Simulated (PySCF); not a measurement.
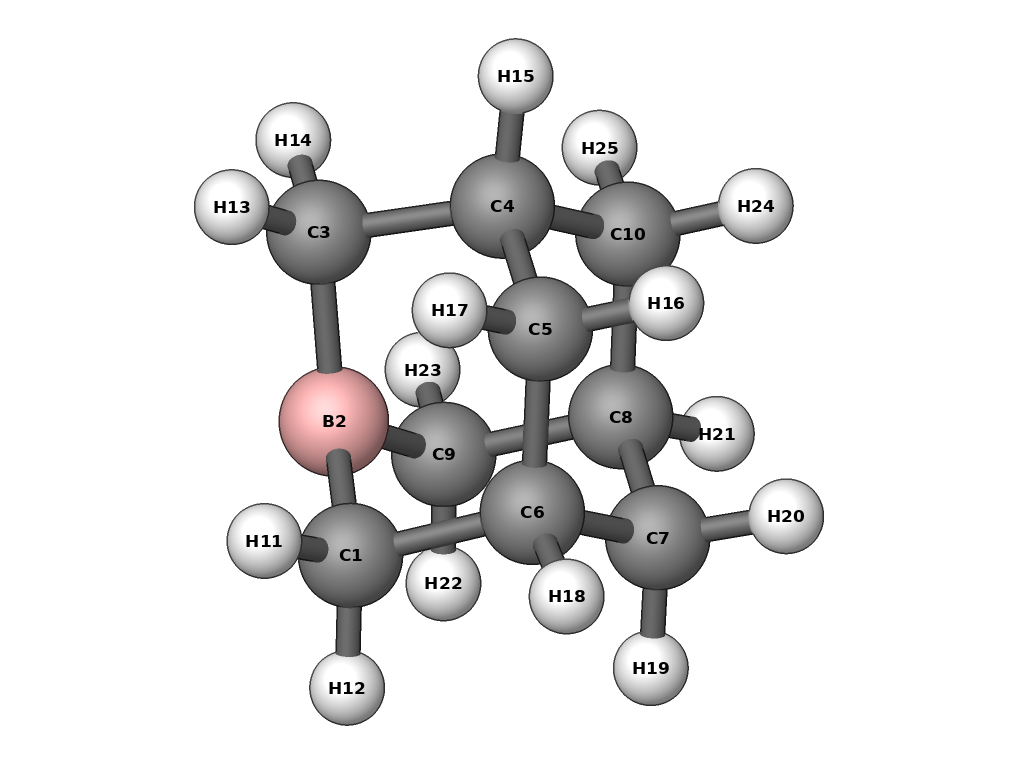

Computed geometry: GFN2-xTB optimisation. No frequency run is at hand to confirm it as a minimum. Properties computed with GIAO PBE0/pcSseg-1 NMR shielding, non-relativistic, gas phase (PySCF 2.14.0). Principal shieldings σ11 ≤ σ22 ≤ σ33, span Ω = σ33 − σ11, skew κ = 3(σiso − σ22)/Ω.

Give the shielding tensors of the B atoms.

```csv
atom,σ11,σ22,σ33,σiso,Ω,κ
B2,−44.6,−44.6,129.7,13.5,174.3,1.00
```

Shieldings and span in ppm.

The geometry is semi-empirical. Around B such bond lengths and angles can be off by a tenth of an ångström or more and by several degrees, and values that hang on the shape move with them.

Timing: the PBE0/pcSseg-1 NMR shielding run behind this (25 atoms in its input) needed 57 s of wall time on one thread (processor not recorded).
